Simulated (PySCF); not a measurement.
## Frequency calculation of TaH4

- system: TaH4, multiplicity 2
- method: UKS-based PBE0, Ta def2-TZVP with ECP60, H def2-TZVP; non-relativistic Hamiltonian with a scalar-relativistic core potential; density fitting (PySCF 2.14.0)

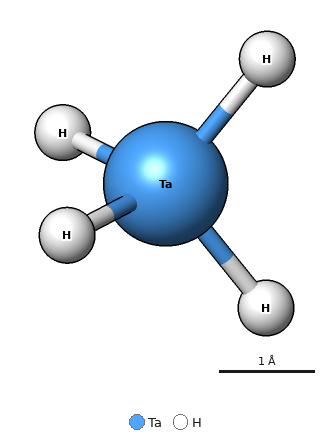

Fig. 1: The input geometry (ball-and-stick view, seen at a tilt). Sticks mark near contacts. Bond lengths as drawn: H–Ta 1.77 Å.

Input:
```python
from pyscf import gto, scf, dft
mol = gto.M(atom='''
Ta     0.000000     0.000000    -0.000000
H      1.002026     1.061857     1.002026
H     -1.002026     1.061857    -1.002026
H      1.002026    -1.061857    -1.002026
H     -1.002026    -1.061857     1.002026''',
    basis={'Ta': 'def2-TZVP', 'H': 'def2-TZVP'},
    ecp={'Ta': 'def2-TZVP'},
    charge=0, spin=1)
mf = dft.UKS(mol, xc='PBE0')
mf.grids.atom_grid = (75, 302)
aux = {'Ta': 'def2-universal-JKFIT', 'H': 'def2-universal-JKFIT'}
mf = mf.density_fit(auxbasis=aux)
mf.conv_tol = 1e-09
mf.diis_space = 10
mf.max_cycle = 60
mf.verbose = 4
mf.kernel()
```

The script is an equivalent of the set-up of the self-consistent field. The run itself was carried out by a driver, which started from the orbitals of the step before it where there was one and computed the further properties.

Run as:
```bash
OMP_NUM_THREADS=2 python axn.py task.json out
```

The program's output:
```
init E= -59.2684276932079
  alpha nocc = 9  HOMO = -0.211583198137699  LUMO = -0.0602375169804765
  beta  nocc = 8  HOMO = -0.320110407776161  LUMO = -0.0931245487457861
  HOMO = -0.211583198138  LUMO = -0.0931245487458  gap/eV = 3.22342
cycle= 1 E= -59.2684276932078  delta_E= 7.11e-14  |g|= 2.65e-07  |ddm|= 4.95e-07
  alpha nocc = 9  HOMO = -0.211583366886604  LUMO = -0.0602376702464822
  beta  nocc = 8  HOMO = -0.320110484888223  LUMO = -0.0931247079058894
  HOMO = -0.211583366887  LUMO = -0.0931247079059  gap/eV = 3.22342
Extra cycle  E= -59.2684276932077  delta_E= 1.71e-13  |g|= 3.75e-07  |ddm|= 6.76e-07
converged SCF energy = -59.2684276932077  <S^2> = 0.75719947  2S+1 = 2.0071866
```

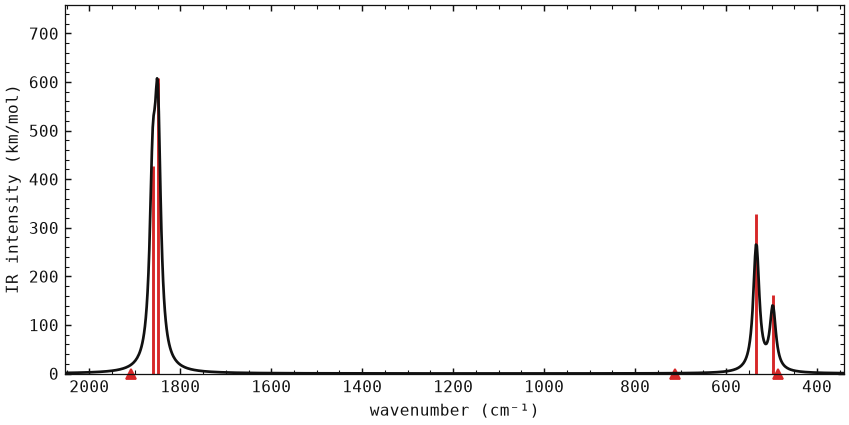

Fig. 2: Harmonic infrared spectrum, unscaled: sticks (degenerate modes added up, dark ones marked on the axis) with a Lorentzian envelope of 16 cm⁻¹ full width, scaled to the tallest stick. 9 modes from 486 to 1907 cm⁻¹, none imaginary. The strongest line is at 1850 cm⁻¹ (608 km/mol). All modes, in cm⁻¹ (km/mol): 486 (0.0), 497 (162), 534 (164), 534 (164), 712 (0.0), 1850 (304), 1850 (304), 1861 (426), 1907 (0.0).

Key numbers:

| quantity | value |
| --- | --- |
| outcome | converged |
| total energy | −59.268428 hartree |
| ⟨S²⟩ | 0.757 |
| zero-point energy | 0.023304 hartree |
| dipole moment | 0.00 D |
| wavenumbers, lowest and highest | 486 and 1907 cm⁻¹ |
| hardware | 2 threads of Arm Neoverse V1, 24 GiB of memory available, shared host |
| wall time | 19 s (CPU time 34 s) |
| peak memory | 0.92 GiB |
